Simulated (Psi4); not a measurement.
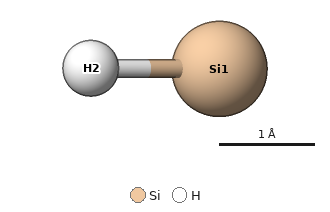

Fig. 1: The input geometry (ball-and-stick view, seen at a tilt; atoms are numbered from 1 in the order of the input). Bond lengths as drawn: H–Si 1.55 Å.

Single-point calculation, with input and output: SiH (charge −1)

The run: single-point calculation of SiH, charge −1. Method and program: PBE/def2-SVPD, RKS (Psi4 1.11).

The run did not end well. The geometry was optimised with PBE/def2-SVPD.

Input (input.in):
```
memory 1600 mb

molecule system {
  -1 1
  Si     0.000000     0.000000    -0.008343
  H      0.000000     0.000000     1.545314
  symmetry c1
}

set {
  basis def2-SVPD
}

e, wfn = energy('pbe', return_wfn=True)
print_variables()
```

Run on 1 thread of Intel Xeon @ 2.50GHz (Skylake/Cascade Lake), 189 GiB of memory available, shared host.

Launch command:
```bash
psi4 -i input.in -o input.out -n 1
```

Output:
```
Psi4 1.11 release

   => Loading Basis Set <=

    Name: DEF2-SVPD
    Role: ORBITAL
    Keyword: BASIS

         ---------------------------------------------------------
                                   SCF
                              RKS Reference
                        1 Threads,   1525 MiB Core
         ---------------------------------------------------------

  ==> Geometry <==

    Molecular point group: c1
    Full point group: C_inf_v

    Geometry (in Angstrom), charge = -1, multiplicity = 1:

       Center              X                  Y                   Z               Mass
    ------------   -----------------  -----------------  -----------------  -----------------
         SI           0.000000000000     0.000000000000    -0.054022005760    27.976926534650
         H            0.000000000000     0.000000000000     1.499634994240     1.007825032230

  Running in c1 symmetry.

  Rotational constants: A = ************  B =      7.17911  C =      7.17911 [cm^-1]
  Rotational constants: A = ************  B = 215224.32079  C = 215224.32079 [MHz]
  Nuclear repulsion =    4.768414746227772

  Charge       = -1
  Multiplicity = 1
  Electrons    = 16
  Nalpha       = 8
  Nbeta        = 8

  ==> Algorithm <==

  SCF Algorithm Type is DF.
  DIIS enabled.
  MOM disabled.
  Fractional occupation disabled.
  Guess Type is SAD.
  Energy threshold   = 1.00e-06
  Density threshold  = 1.00e-06
  Integral threshold = 1.00e-12

  ==> Primary Basis <==

  Basis Set: DEF2-SVPD
    Blend: DEF2-SVPD
    Number of shells: 14
    Number of basis functions: 32
    Number of Cartesian functions: 34
    Spherical Harmonics?: true
    Max angular momentum: 2

  ==> DFT Potential <==

   => LibXC <=

    Version 7.1.2

   => Composite Functional: PBE <=

    PBE GGA Exchange-Correlation Functional

    Deriv               =              1
    GGA                 =           TRUE
    Meta                =          FALSE

    Exchange Hybrid     =          FALSE
    MP2 Hybrid          =          FALSE

   => Exchange Functionals <=

    1.0000     XC_GGA_X_PBE

   => Correlation Functionals <=

    1.0000     XC_GGA_C_PBE

   => LibXC Density Thresholds  <==

    XC_GGA_C_PBE:  1.00E-12
    XC_GGA_X_PBE:  1.00E-15

   => Molecular Quadrature <=

    Radial Scheme          =       TREUTLER
    Pruning Scheme         =           NONE
    Nuclear Scheme         =       TREUTLER

    Blocking Scheme        =         OCTREE
    BS radius alpha        =              1
    Pruning alpha          =              1
    Radial Points          =             75
    Spherical Points       =            302
    Total Points           =          43736
    Total Blocks           =            399
    Max Points             =            255
    Max Functions          =             32
    Weights Tolerance      =       1.00E-15

   => Loading Basis Set <=

    Name: (DEF2-SVPD AUX)
    Role: JKFIT
    Keyword: DF_BASIS_SCF

  ==> Integral Setup <==

  DFHelper Memory: AOs need 0.001 GiB; user supplied 1.079 GiB.
  SCF_SUBTYPE=INCORE selected. In-core MEM_DF algorithm will be used.
  Using in-core AOs.

  ==> MemDFJK: Density-Fitted J/K Matrices <==

    J tasked:                   Yes
    K tasked:                    No
    wK tasked:                   No
    Memory [MiB]:              1104
    Algorithm:                 Core
    Schwarz Cutoff:           1E-12
    Mask sparsity (%):       0.0000
    Fitting Condition:        1E-10

   => Auxiliary Basis Set <=

  Basis Set: (DEF2-SVPD AUX)
    Blend: DEF2-UNIVERSAL-JKFIT
    Number of shells: 44
    Number of basis functions: 146
    Number of Cartesian functions: 175
    Spherical Harmonics?: true
    Max angular momentum: 4

  Cached 100.0% of DFT collocation blocks in 0.039 [GiB].

  Minimum eigenvalue in the overlap matrix is 2.8569034654E-03.
  Reciprocal condition number of the overlap matrix is 7.4117948891E-04.
    Using symmetric orthogonalization.

  ==> Pre-Iterations <==

  SCF Guess: Superposition of Atomic Densities via on-the-fly atomic UHF (no occupation information).

   -------------------------
    Irrep   Nso     Nmo
   -------------------------
     A         32      32
   -------------------------
    Total      32      32
   -------------------------

  ==> Iterations <==

                           Total Energy        Delta E     RMS |[F,P]|

   @DF-RKS iter SAD:  -289.42741579000159   -2.89427e+02   0.00000e+00
   @DF-RKS iter   1:  -289.63056513713468   -2.03149e-01   9.36475e-03 DIIS/ADIIS
   @DF-RKS iter   2:  -289.66165093818006   -3.10858e-02   7.96777e-03 DIIS/ADIIS
   @DF-RKS iter   3:  -289.72511790741612   -6.34670e-02   1.06627e-03 DIIS/ADIIS
   @DF-RKS iter   4:  -289.72156609848867    3.55181e-03   1.96019e-03 DIIS/ADIIS
   @DF-RKS iter   5:  -289.72447460720093   -2.90851e-03   1.27259e-03 DIIS/ADIIS
   @DF-RKS iter   6:  -289.72451499591006   -4.03887e-05   1.26398e-03 DIIS/ADIIS
   @DF-RKS iter   7:  -289.72448243403062    3.25619e-05   1.27368e-03 DIIS/ADIIS
   @DF-RKS iter   8:  -289.72451047248825   -2.80385e-05   1.26511e-03 DIIS/ADIIS
   @DF-RKS iter   9:  -289.72497260375860   -4.62131e-04   1.12041e-03 DIIS/ADIIS
[... 81 lines of further cycles ...]
   @DF-RKS iter  91:  -289.72452354388633   -1.99815e-03   1.26173e-03 DIIS/ADIIS
   @DF-RKS iter  92:  -289.71993695652242    4.58659e-03   2.23929e-03 DIIS/ADIIS
   @DF-RKS iter  93:  -289.72324220250516   -3.30525e-03   1.59547e-03 DIIS/ADIIS
   @DF-RKS iter  94:  -289.72451197311273   -1.26977e-03   1.26514e-03 DIIS/ADIIS
   @DF-RKS iter  95:  -289.72240191001202    2.11006e-03   1.78176e-03 DIIS/ADIIS
   @DF-RKS iter  96:  -289.72248967835367   -8.77683e-05   1.76318e-03 DIIS/ADIIS
   @DF-RKS iter  97:  -289.72411526510206   -1.62559e-03   1.37687e-03 DIIS/ADIIS
   @DF-RKS iter  98:  -289.72346613421246    6.49131e-04   1.54299e-03 DIIS/ADIIS
   @DF-RKS iter  99:  -289.72395196563127   -4.85831e-04   1.42065e-03 DIIS/ADIIS
   @DF-RKS iter 100:  -289.72147235711395    2.47961e-03   1.96734e-03 DIIS/ADIIS

PsiException: Could not converge SCF iterations in 100 iterations.

  Failed to converge.

psi4.driver.p4util.exceptions.SCFConvergenceError: Could not converge SCF iterations in 100 iterations.

Printing out the relevant lines from the Psithon --> Python processed input file:
      H      0.000000     0.000000     1.545314
      symmetry c1
    ""","system")
    core.IO.set_default_namespace("system")
    core.set_global_option("BASIS", "def2-SVPD")
--> e, wfn = energy('pbe', return_wfn=True)
    print_variables()

!-------------------------------------------------------!
!                                                       !
!  Could not converge SCF iterations in 100 iterations. !
!                                                       !
!-------------------------------------------------------!

    Psi4 run time: 0:00:16.93
```

Outcome:

- outcome: not converged
- wall time: 20 s
- peak memory: 0.23 GiB

What went wrong:

The run did not converge: “Could not converge SCF iterations in 100 iterations.” Its last values are not results.
